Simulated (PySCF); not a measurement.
# B3H4NO3: core binding energies at several levels of theory, part 2 of 4

PySCF 2.14.0. Atoms count from 0.

## 5. Core-electron binding energies: PBE0, X2C

What the job is given:

```
{"job": {"kind": "xps", "xc": "PBE0"}, "charge": 0, "multiplicity": 1}
N      2.033914    -0.579517    -0.318849
B      0.720034    -0.203197    -0.043660
O     -0.345088    -0.973434    -0.491337
B     -1.624568    -0.611208    -0.198472
O     -1.865800     0.524266     0.535381
B     -0.823452     1.305071     0.972427
O      0.458339     0.948797     0.684877
H      2.824566    -0.040144     0.002067
H      2.258762    -1.415747    -0.837316
H     -2.547728    -1.283101    -0.579744
H     -1.047358     2.301872     1.609758
```

Method: delta-SCF UKS PBE0, pcX-2 on the ionised atom, pcseg-1 elsewhere, spin-free X2C.

Log:

```text
ground state, core basis on atom 0 (N), 149 functions
  cycle   1  E = -357.31920944  |g| = 9.10e-01
  cycle   2  E = -357.17708312  |g| = 1.27e+00
  cycle   3  E = -357.47325390  |g| = 5.85e-02
  cycle   4  E = -357.47362488  |g| = 3.99e-02
  cycle   5  E = -357.47392302  |g| = 7.81e-03
  cycle   6  E = -357.47393429  |g| = 2.51e-03
  cycle   7  E = -357.47393477  |g| = 6.03e-04
  cycle   8  E = -357.47393462  |g| = 1.58e-04
  E(ground) = -357.47371835 Eh
hole in N 1s of atom 0
  cycle   1  E = -341.90958725  |g| = 1.87e+00
  cycle   2  E = -341.72100009  |g| = 1.75e+00
  cycle   3  E = -342.57010642  |g| = 2.57e-01
  cycle   4  E = -342.58564342  |g| = 1.27e-01
  cycle   5  E = -342.59142038  |g| = 1.74e-02
  cycle   6  E = -342.59152320  |g| = 6.02e-03
  cycle   7  E = -342.59153578  |g| = 2.79e-03
  cycle   8  E = -342.59153959  |g| = 7.51e-04
  cycle   9  E = -342.59153972  |g| = 2.50e-04
  E(ion) = -342.59131450 Eh   <S^2> = 0.7594   hole on atom = 1.000   binding energy = 404.971 eV
ground state, core basis on atom 1 (B), 149 functions
  cycle   1  E = -357.46376478  |g| = 5.04e-02
  cycle   2  E = -357.46376954  |g| = 2.53e-02
  cycle   3  E = -357.46386099  |g| = 1.49e-02
  cycle   4  E = -357.46390607  |g| = 2.99e-03
  cycle   5  E = -357.46390711  |g| = 2.95e-04
  E(ground) = -357.46358350 Eh
hole in B 1s of atom 1
  cycle   1  E = -349.80662104  |g| = 1.19e+00
  cycle   2  E = -349.45955772  |g| = 1.35e+00
  cycle   3  E = -350.14469948  |g| = 3.53e-01
  cycle   4  E = -350.18790586  |g| = 1.55e-01
  cycle   5  E = -350.19748085  |g| = 4.12e-02
  cycle   6  E = -350.19809205  |g| = 1.75e-02
  cycle   7  E = -350.19821927  |g| = 2.54e-03
  cycle   8  E = -350.19822886  |g| = 1.26e-03
  cycle   9  E = -350.19823235  |g| = 8.63e-04
  cycle  10  E = -350.19823332  |g| = 5.17e-04
  cycle  11  E = -350.19823383  |g| = 1.03e-04
  E(ion) = -350.19796190 Eh   <S^2> = 0.7680   hole on atom = 1.000   binding energy = 197.708 eV
ground state, core basis on atom 2 (O), 149 functions
  cycle   1  E = -357.49076673  |g| = 9.23e-02
  cycle   2  E = -357.49058458  |g| = 4.43e-02
  cycle   3  E = -357.49058747  |g| = 4.49e-02
  cycle   4  E = -357.49092691  |g| = 2.48e-03
  cycle   5  E = -357.49092828  |g| = 5.62e-04
  cycle   6  E = -357.49092922  |g| = 1.47e-04
  E(ground) = -357.49083607 Eh
hole in O 1s of atom 2
  cycle   1  E = -336.89656633  |g| = 2.24e+00
  cycle   2  E = -336.67904055  |g| = 2.04e+00
  cycle   3  E = -337.66303426  |g| = 3.75e-01
  cycle   4  E = -337.68481507  |g| = 2.57e-01
  cycle   5  E = -337.70976743  |g| = 2.96e-02
  cycle   6  E = -337.70996067  |g| = 1.70e-02
  cycle   7  E = -337.71006579  |g| = 2.21e-03
  cycle   8  E = -337.71006754  |g| = 9.36e-04
  cycle   9  E = -337.71006801  |g| = 5.16e-04
  cycle  10  E = -337.71006826  |g| = 1.28e-04
  E(ion) = -337.70993735 Eh   <S^2> = 0.7575   hole on atom = 1.000   binding energy = 538.266 eV
ground state, core basis on atom 3 (B), 149 functions
  cycle   1  E = -357.46130527  |g| = 7.60e-02
  cycle   2  E = -357.46040180  |g| = 9.43e-02
  cycle   3  E = -357.46195208  |g| = 1.42e-02
  cycle   4  E = -357.46198221  |g| = 6.00e-03
  cycle   5  E = -357.46198896  |g| = 7.78e-04
  cycle   6  E = -357.46198865  |g| = 1.51e-04
  E(ground) = -357.46179984 Eh
hole in B 1s of atom 3
  cycle   1  E = -349.81113672  |g| = 1.17e+00
  cycle   2  E = -347.98080009  |g| = 1.84e+00
  cycle   3  E = -349.93511629  |g| = 7.35e-01
  cycle   4  E = -350.17169971  |g| = 2.31e-01
  cycle   5  E = -350.19565918  |g| = 1.31e-01
  cycle   6  E = -350.20230046  |g| = 4.20e-02
  cycle   7  E = -350.20287835  |g| = 1.80e-02
  cycle   8  E = -350.20300069  |g| = 7.99e-03
  cycle   9  E = -350.20303258  |g| = 2.34e-03
  cycle  10  E = -350.20304083  |g| = 1.40e-03
  cycle  11  E = -350.20304469  |g| = 8.31e-04
  cycle  12  E = -350.20304486  |g| = 4.03e-04
  E(ion) = -350.20286708 Eh   <S^2> = 0.7725   hole on atom = 1.000   binding energy = 197.526 eV
ground state, core basis on atom 4 (O), 149 functions
  cycle   1  E = -357.49095148  |g| = 9.20e-02
  cycle   2  E = -357.49074838  |g| = 4.55e-02
  cycle   3  E = -357.49073658  |g| = 4.67e-02
  cycle   4  E = -357.49110691  |g| = 2.29e-03
  cycle   5  E = -357.49110785  |g| = 6.79e-04
  cycle   6  E = -357.49110854  |g| = 9.60e-05
  E(ground) = -357.49100626 Eh
hole in O 1s of atom 4
  cycle   1  E = -336.89629565  |g| = 2.24e+00
  cycle   2  E = -336.62447308  |g| = 2.07e+00
  cycle   3  E = -337.64878456  |g| = 4.19e-01
  cycle   4  E = -337.67583307  |g| = 3.02e-01
  cycle   5  E = -337.71033064  |g| = 2.96e-02
  cycle   6  E = -337.71054462  |g| = 1.38e-02
  cycle   7  E = -337.71062148  |g| = 2.47e-03
  cycle   8  E = -337.71062478  |g| = 7.07e-04
  cycle   9  E = -337.71062600  |g| = 1.64e-04
  E(ion) = -337.71051276 Eh   <S^2> = 0.7575   hole on atom = 1.000   binding energy = 538.255 eV
```

Wall time 33 s (1 thread of Arm Neoverse V2, shared host); peak memory 0.56 GiB.

Binding energies by hole, beside the orbital energy of the ground state; the difference holds orbital relaxation and, for a density functional, its self-interaction error:

| hole | stands for | environment | ΔSCF (eV) | −ε (eV) | ⟨S²⟩ |
| --- | --- | --- | --- | --- | --- |
| N1s on N0 | N0 | nitrogen bonded to B, 2 H | 404.97 | 391.6 | 0.759 |
| B1s on B1 | B1 | boron bonded to N, 2 O, in a 6-membered ring | 197.71 | 186.3 | 0.768 |
| O1s on O2 | O2, O6 | oxygen bonded to 2 B, in a 6-membered ring | 538.27 | 523.6 | 0.757 |
| B1s on B3 | B3, B5 | boron bonded to 2 O, H, in a 6-membered ring | 197.53 | 186.1 | 0.772 |
| O1s on O4 | O4 | oxygen bonded to 2 B, in a 6-membered ring | 538.25 | 523.6 | 0.758 |

Each hole run stands for the others of its class of like atoms.

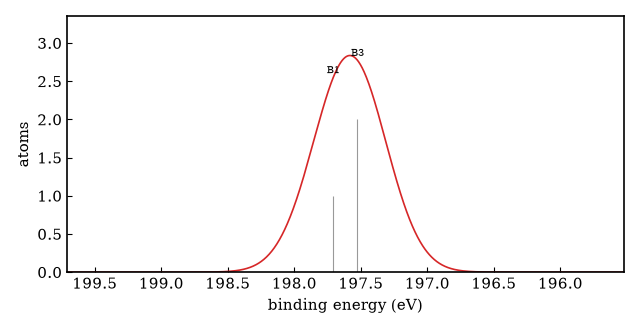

The B1s photoelectron lines, weighted by the number of atoms. Lines are broadened to a width of 0.60 eV (Gaussian).

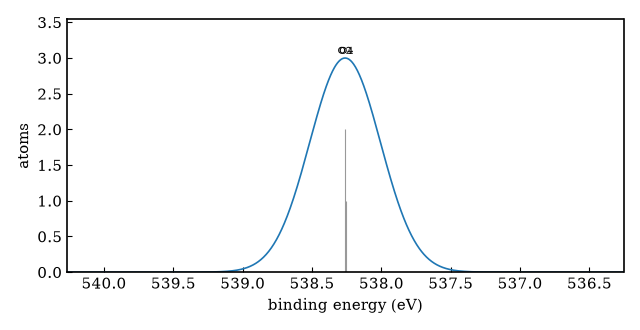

The O1s photoelectron lines, weighted by the number of atoms. Lines are broadened to a width of 0.60 eV (Gaussian).

## 6. Core-electron binding energies: PBE, X2C

The job, as its differences from that of step 5:

```diff
@@ -1,2 +1,2 @@
-{"job": {"kind": "xps", "xc": "PBE0"}, "charge": 0, "multiplicity": 1}
+{"job": {"kind": "xps", "xc": "PBE"}, "charge": 0, "multiplicity": 1}
 N      2.033914    -0.579517    -0.318849
```

With the program's defaults for keys left out, this is: delta-SCF UKS PBE, pcX-2 on the ionised atom, pcseg-1 elsewhere, spin-free X2C.

Log:

```text
ground state, core basis on atom 0 (N), 149 functions
  cycle   1  E = -357.24456535  |g| = 1.06e+00
  cycle   2  E = -356.63561723  |g| = 2.05e+00
  cycle   3  E = -357.45282938  |g| = 1.48e-01
  cycle   4  E = -357.45563777  |g| = 1.05e-01
  cycle   5  E = -357.45768797  |g| = 2.38e-02
  cycle   6  E = -357.45779253  |g| = 1.00e-02
  cycle   7  E = -357.45781068  |g| = 3.03e-03
  cycle   8  E = -357.45781271  |g| = 5.20e-04
  cycle   9  E = -357.45781340  |g| = 1.29e-04
  E(ground) = -357.45750524 Eh
hole in N 1s of atom 0
  cycle   1  E = -341.90270699  |g| = 1.88e+00
  cycle   2  E = -340.40344190  |g| = 2.51e+00
  cycle   3  E = -342.43198090  |g| = 5.92e-01
  cycle   4  E = -342.45709372  |g| = 5.79e-01
  cycle   5  E = -342.58017894  |g| = 1.32e-01
  cycle   6  E = -342.58558982  |g| = 6.37e-02
  cycle   7  E = -342.58702882  |g| = 1.30e-02
  cycle   8  E = -342.58709437  |g| = 3.71e-03
  cycle   9  E = -342.58710068  |g| = 8.54e-04
  cycle  10  E = -342.58710081  |g| = 2.85e-04
  E(ion) = -342.58677403 Eh   <S^2> = 0.7576   hole on atom = 1.000   binding energy = 404.653 eV
ground state, core basis on atom 1 (B), 149 functions
  cycle   1  E = -357.44733758  |g| = 6.07e-02
  cycle   2  E = -357.44722623  |g| = 3.43e-02
  cycle   3  E = -357.44733836  |g| = 2.66e-02
  cycle   4  E = -357.44748671  |g| = 7.73e-03
  cycle   5  E = -357.44750075  |g| = 9.14e-04
  cycle   6  E = -357.44750069  |g| = 3.51e-04
  E(ground) = -357.44705954 Eh
hole in B 1s of atom 1
  cycle   1  E = -349.80430224  |g| = 1.20e+00
  cycle   2  E = -347.30159843  |g| = 2.30e+00
  cycle   3  E = -349.91738174  |g| = 7.59e-01
  cycle   4  E = -350.10297924  |g| = 4.92e-01
  cycle   5  E = -350.19728805  |g| = 1.23e-01
  cycle   6  E = -350.20178967  |g| = 6.88e-02
  cycle   7  E = -350.20355272  |g| = 2.52e-02
  cycle   8  E = -350.20383726  |g| = 2.60e-03
  cycle   9  E = -350.20384009  |g| = 1.66e-03
  cycle  10  E = -350.20384016  |g| = 4.64e-04
  E(ion) = -350.20346689 Eh   <S^2> = 0.7649   hole on atom = 1.000   binding energy = 197.108 eV
ground state, core basis on atom 2 (O), 149 functions
  cycle   1  E = -357.47336616  |g| = 1.17e-01
  cycle   2  E = -357.47236778  |g| = 8.41e-02
  cycle   3  E = -357.47225889  |g| = 8.93e-02
  cycle   4  E = -357.47364680  |g| = 8.23e-03
  cycle   5  E = -357.47366131  |g| = 2.15e-03
  cycle   6  E = -357.47366309  |g| = 5.34e-04
  cycle   7  E = -357.47366247  |g| = 1.63e-04
  E(ground) = -357.47353081 Eh
hole in O 1s of atom 2
  cycle   1  E = -336.88804240  |g| = 2.25e+00
  cycle   2  E = -335.99319312  |g| = 2.53e+00
  cycle   3  E = -337.53516318  |g| = 6.63e-01
  cycle   4  E = -337.57684917  |g| = 5.67e-01
  cycle   5  E = -337.70140239  |g| = 9.46e-02
  cycle   6  E = -337.70303872  |g| = 6.57e-02
  cycle   7  E = -337.70461724  |g| = 6.64e-03
  cycle   8  E = -337.70463368  |g| = 2.80e-03
  cycle   9  E = -337.70463595  |g| = 1.22e-03
  cycle  10  E = -337.70463607  |g| = 2.09e-04
  E(ion) = -337.70446825 Eh   <S^2> = 0.7561   hole on atom = 1.000   binding energy = 537.944 eV
ground state, core basis on atom 3 (B), 149 functions
  cycle   1  E = -357.44459076  |g| = 8.65e-02
  cycle   2  E = -357.44189938  |g| = 1.38e-01
  cycle   3  E = -357.44524576  |g| = 2.70e-02
  cycle   4  E = -357.44534431  |g| = 1.44e-02
  cycle   5  E = -357.44538688  |g| = 2.38e-03
  cycle   6  E = -357.44538809  |g| = 5.74e-04
  cycle   7  E = -357.44538773  |g| = 2.11e-04
  E(ground) = -357.44514005 Eh
hole in B 1s of atom 3
  cycle   1  E = -349.80928731  |g| = 1.18e+00
  cycle   2  E = -347.39639288  |g| = 2.17e+00
  cycle   3  E = -349.89936277  |g| = 7.92e-01
  cycle   4  E = -350.16690648  |g| = 3.08e-01
  cycle   5  E = -350.19110181  |g| = 2.17e-01
  cycle   6  E = -350.20579854  |g| = 9.68e-02
  cycle   7  E = -350.20950573  |g| = 4.36e-02
  cycle   8  E = -350.21026725  |g| = 7.10e-03
  cycle   9  E = -350.21028523  |g| = 3.99e-03
  cycle  10  E = -350.21029551  |g| = 8.86e-04
  cycle  11  E = -350.21029566  |g| = 8.19e-04
  cycle  12  E = -350.21029550  |g| = 4.43e-04
  E(ion) = -350.21006927 Eh   <S^2> = 0.7789   hole on atom = 1.000   binding energy = 196.876 eV
ground state, core basis on atom 4 (O), 149 functions
  cycle   1  E = -357.47351465  |g| = 1.16e-01
  cycle   2  E = -357.47250695  |g| = 8.38e-02
  cycle   3  E = -357.47226503  |g| = 9.26e-02
  cycle   4  E = -357.47377060  |g| = 7.45e-03
  cycle   5  E = -357.47378209  |g| = 2.12e-03
  cycle   6  E = -357.47378398  |g| = 3.86e-04
  E(ground) = -357.47363608 Eh
hole in O 1s of atom 4
  cycle   1  E = -336.88818958  |g| = 2.25e+00
  cycle   2  E = -335.46075892  |g| = 2.71e+00
  cycle   3  E = -337.38693705  |g| = 8.39e-01
  cycle   4  E = -337.56009089  |g| = 5.95e-01
  cycle   5  E = -337.70314931  |g| = 8.72e-02
  cycle   6  E = -337.70546941  |g| = 2.96e-02
  cycle   7  E = -337.70575106  |g| = 1.22e-02
  cycle   8  E = -337.70580870  |g| = 4.81e-03
  cycle   9  E = -337.70582046  |g| = 3.32e-04
  E(ion) = -337.70565849 Eh   <S^2> = 0.7561   hole on atom = 1.000   binding energy = 537.914 eV
```

Wall time 17 s (1 thread of Arm Neoverse V2, shared host); peak memory 0.56 GiB.

The holes in one table. −ε is the ground-state orbital energy:

| hole | stands for | environment | ΔSCF (eV) | −ε (eV) | ⟨S²⟩ |
| --- | --- | --- | --- | --- | --- |
| N1s on N0 | N0 | nitrogen bonded to B, 2 H | 404.65 | 380.9 | 0.758 |
| B1s on B1 | B1 | boron bonded to N, 2 O, in a 6-membered ring | 197.11 | 178.6 | 0.765 |
| O1s on O2 | O2, O6 | oxygen bonded to 2 B, in a 6-membered ring | 537.94 | 511.1 | 0.756 |
| B1s on B3 | B3, B5 | boron bonded to 2 O, H, in a 6-membered ring | 196.88 | 178.4 | 0.779 |
| O1s on O4 | O4 | oxygen bonded to 2 B, in a 6-membered ring | 537.91 | 511.1 | 0.756 |

Each hole run stands for the others of its class of like atoms.

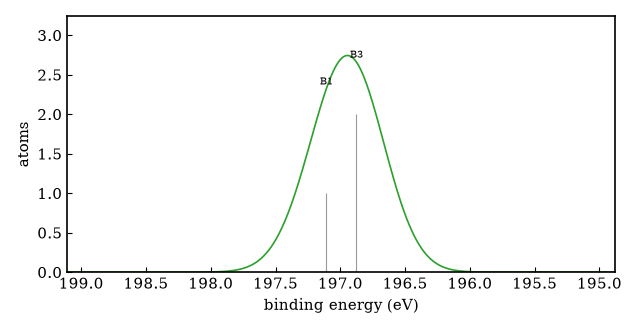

The B1s photoelectron lines, weighted by the number of atoms. Lines are broadened to a width of 0.60 eV (Gaussian).

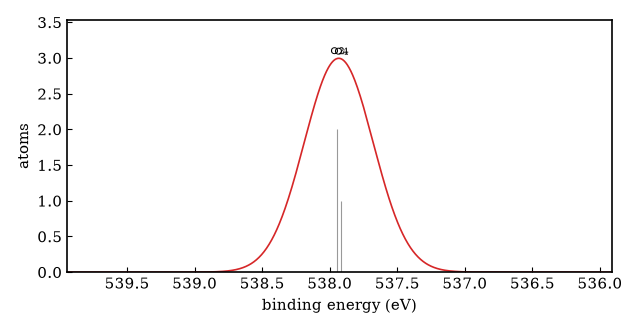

The O1s photoelectron lines, weighted by the number of atoms. Lines are broadened to a width of 0.60 eV (Gaussian).

## 7. Core holes by ΔSCF: HF, X2C

The job, as its differences from that of step 6:

```diff
@@ -1,2 +1,2 @@
-{"job": {"kind": "xps", "xc": "PBE"}, "charge": 0, "multiplicity": 1}
+{"job": {"kind": "xps", "xc": "HF"}, "charge": 0, "multiplicity": 1}
 N      2.033914    -0.579517    -0.318849
```

With the program's defaults for keys left out, this is: delta-SCF UKS HF, pcX-2 on the ionised atom, pcseg-1 elsewhere, spin-free X2C.

Log:

```text
ground state, core basis on atom 0 (N), 149 functions
  cycle   1  E = -355.78250845  |g| = 7.65e-01
  cycle   2  E = -355.89533105  |g| = 3.74e-01
  cycle   3  E = -355.92083709  |g| = 7.19e-02
  cycle   4  E = -355.92238249  |g| = 1.21e-02
  cycle   5  E = -355.92243066  |g| = 3.26e-03
  cycle   6  E = -355.92243385  |g| = 1.12e-03
  cycle   7  E = -355.92243423  |g| = 2.39e-04
  E(ground) = -355.92243423 Eh
hole in N 1s of atom 0
  cycle   1  E = -340.35900336  |g| = 1.84e+00
  cycle   2  E = -340.80553922  |g| = 9.44e-01
  cycle   3  E = -341.03204008  |g| = 9.85e-02
  cycle   4  E = -341.03535801  |g| = 2.35e-02
  cycle   5  E = -341.03576119  |g| = 1.43e-02
  cycle   6  E = -341.03599616  |g| = 5.58e-03
  cycle   7  E = -341.03604358  |g| = 1.85e-03
  cycle   8  E = -341.03604763  |g| = 8.25e-04
  cycle   9  E = -341.03604823  |g| = 1.96e-04
  E(ion) = -341.03604823 Eh   <S^2> = 0.7728   hole on atom = 1.000   binding energy = 405.079 eV
ground state, core basis on atom 1 (B), 149 functions
  cycle   1  E = -355.91278187  |g| = 3.34e-02
  cycle   2  E = -355.91295268  |g| = 8.02e-03
  cycle   3  E = -355.91296411  |g| = 3.19e-03
  cycle   4  E = -355.91296627  |g| = 4.59e-04
  E(ground) = -355.91296627 Eh
hole in B 1s of atom 1
  cycle   1  E = -348.24321706  |g| = 1.17e+00
  cycle   2  E = -348.51676884  |g| = 5.00e-01
  cycle   3  E = -348.60778131  |g| = 1.32e-01
  cycle   4  E = -348.61460699  |g| = 2.77e-02
  cycle   5  E = -348.61512731  |g| = 1.30e-02
  cycle   6  E = -348.61543011  |g| = 7.99e-03
  cycle   7  E = -348.61564220  |g| = 5.18e-03
  cycle   8  E = -348.61573446  |g| = 3.75e-03
  cycle   9  E = -348.61581612  |g| = 2.48e-03
  cycle  10  E = -348.61586167  |g| = 1.32e-03
  cycle  11  E = -348.61587477  |g| = 5.82e-04
  cycle  12  E = -348.61587630  |g| = 2.25e-04
  E(ion) = -348.61587630 Eh   <S^2> = 0.7968   hole on atom = 1.000   binding energy = 198.564 eV
ground state, core basis on atom 2 (O), 149 functions
  cycle   1  E = -355.94333610  |g| = 3.67e-02
  cycle   2  E = -355.94344925  |g| = 7.59e-03
  cycle   3  E = -355.94345709  |g| = 4.47e-03
  cycle   4  E = -355.94346034  |g| = 3.82e-04
  E(ground) = -355.94346034 Eh
hole in O 1s of atom 2
  cycle   1  E = -335.35562846  |g| = 2.20e+00
  cycle   2  E = -335.89111566  |g| = 1.13e+00
  cycle   3  E = -336.15614187  |g| = 1.06e-01
  cycle   4  E = -336.15924249  |g| = 2.87e-02
  cycle   5  E = -336.15962347  |g| = 1.35e-02
  cycle   6  E = -336.15978069  |g| = 4.44e-03
  cycle   7  E = -336.15979997  |g| = 1.31e-03
  cycle   8  E = -336.15980136  |g| = 4.95e-04
  E(ion) = -336.15980136 Eh   <S^2> = 0.7662   hole on atom = 1.000   binding energy = 538.341 eV
ground state, core basis on atom 3 (B), 149 functions
  cycle   1  E = -355.91103650  |g| = 4.86e-02
  cycle   2  E = -355.91131053  |g| = 2.73e-02
  cycle   3  E = -355.91143606  |g| = 3.57e-03
  cycle   4  E = -355.91143898  |g| = 7.21e-04
  cycle   5  E = -355.91143912  |g| = 2.77e-04
  E(ground) = -355.91143912 Eh
hole in B 1s of atom 3
  cycle   1  E = -348.24717117  |g| = 1.15e+00
  cycle   2  E = -348.53582892  |g| = 4.56e-01
  cycle   3  E = -348.61062700  |g| = 1.41e-01
  cycle   4  E = -348.61794892  |g| = 3.26e-02
  cycle   5  E = -348.61857113  |g| = 1.30e-02
  cycle   6  E = -348.61882852  |g| = 7.59e-03
  cycle   7  E = -348.61895291  |g| = 4.25e-03
  cycle   8  E = -348.61899554  |g| = 2.02e-03
  cycle   9  E = -348.61900773  |g| = 1.05e-03
  cycle  10  E = -348.61901112  |g| = 5.89e-04
  cycle  11  E = -348.61901215  |g| = 2.58e-04
  E(ion) = -348.61901215 Eh   <S^2> = 0.7782   hole on atom = 1.000   binding energy = 198.437 eV
ground state, core basis on atom 4 (O), 149 functions
  cycle   1  E = -355.94354980  |g| = 3.65e-02
  cycle   2  E = -355.94366298  |g| = 7.61e-03
  cycle   3  E = -355.94367106  |g| = 4.61e-03
  cycle   4  E = -355.94367456  |g| = 4.46e-04
  E(ground) = -355.94367456 Eh
hole in O 1s of atom 4
  cycle   1  E = -335.35460390  |g| = 2.20e+00
  cycle   2  E = -335.88799830  |g| = 1.13e+00
  cycle   3  E = -336.15569571  |g| = 1.08e-01
  cycle   4  E = -336.15889926  |g| = 3.08e-02
  cycle   5  E = -336.15932089  |g| = 1.39e-02
  cycle   6  E = -336.15948705  |g| = 4.49e-03
  cycle   7  E = -336.15950800  |g| = 1.11e-03
  cycle   8  E = -336.15950924  |g| = 3.90e-04
  E(ion) = -336.15950924 Eh   <S^2> = 0.7664   hole on atom = 1.000   binding energy = 538.355 eV
```

It took 19 s on 1 thread of Arm Neoverse V2, shared host; peak memory 0.56 GiB.

Binding energies by hole, beside the orbital energy of the ground state; the difference holds orbital relaxation and, for a density functional, its self-interaction error:

| hole | stands for | environment | ΔSCF (eV) | −ε (eV) | ⟨S²⟩ |
| --- | --- | --- | --- | --- | --- |
| N1s on N0 | N0 | nitrogen bonded to B, 2 H | 405.08 | 423.5 | 0.773 |
| B1s on B1 | B1 | boron bonded to N, 2 O, in a 6-membered ring | 198.56 | 208.7 | 0.797 |
| O1s on O2 | O2, O6 | oxygen bonded to 2 B, in a 6-membered ring | 538.34 | 560.2 | 0.766 |
| B1s on B3 | B3, B5 | boron bonded to 2 O, H, in a 6-membered ring | 198.44 | 208.6 | 0.778 |
| O1s on O4 | O4 | oxygen bonded to 2 B, in a 6-membered ring | 538.35 | 560.3 | 0.766 |

Each hole run stands for the others of its class of like atoms.

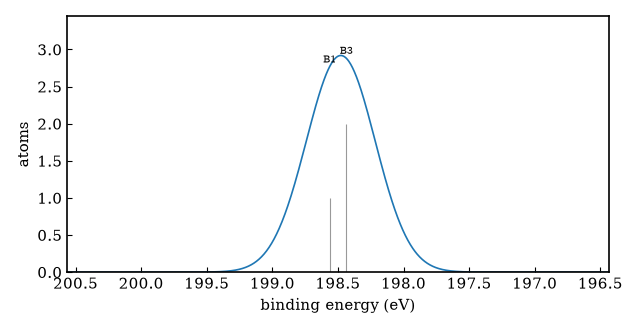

The B1s photoelectron lines, weighted by the number of atoms. Lines are broadened to a width of 0.60 eV (Gaussian).

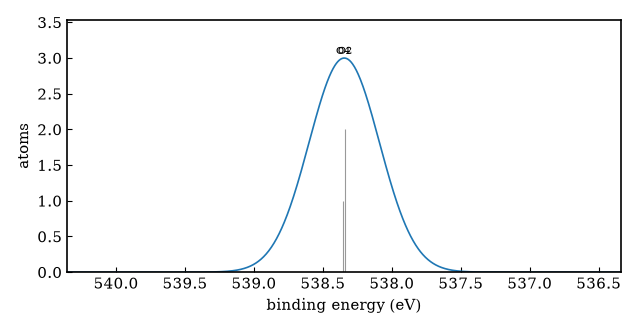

The O1s photoelectron lines, weighted by the number of atoms. Lines are broadened to a width of 0.60 eV (Gaussian).

[end of part 2 of 4]
